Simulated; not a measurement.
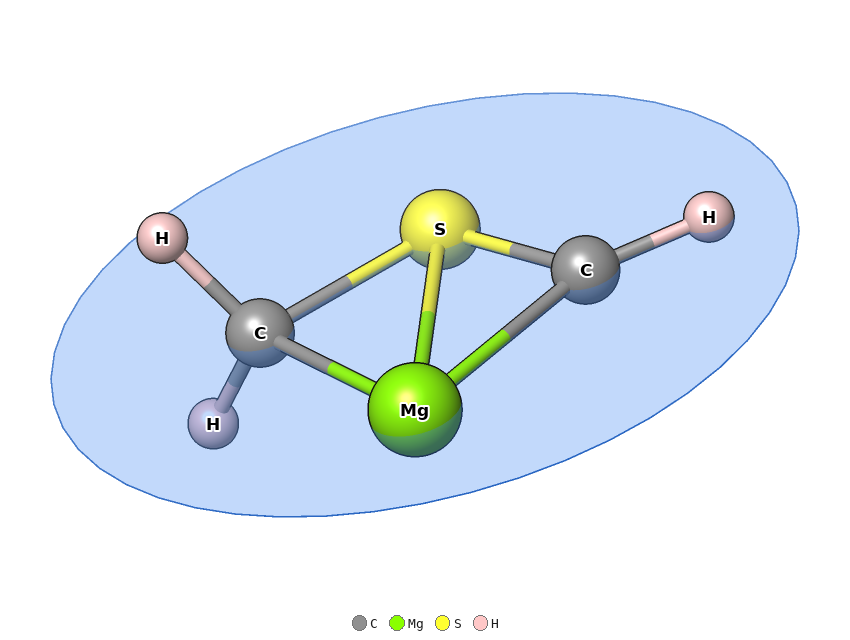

All proper rotation axes (lines) and mirror planes (discs) of the structure are drawn in. Depth is shown by fading: the farther an atom, the more it takes the colour of the background. The species has charge +1 and is a spin singlet. Computed geometry: PBE-D4/def2-SVP optimisation. No frequency run is at hand to confirm it as a minimum.

Name the symmetry elements and the point group.

Answer. It has 1 mirror plane. Point group Cs. The group has 2 operations. The geometry is achiral, and symmetry allows a dipole moment.

The calculation behind this (7 atoms in its input) took 22 s (wall time) on 2 threads of Arm Neoverse V1. The host was shared with other jobs. The program was a development build.
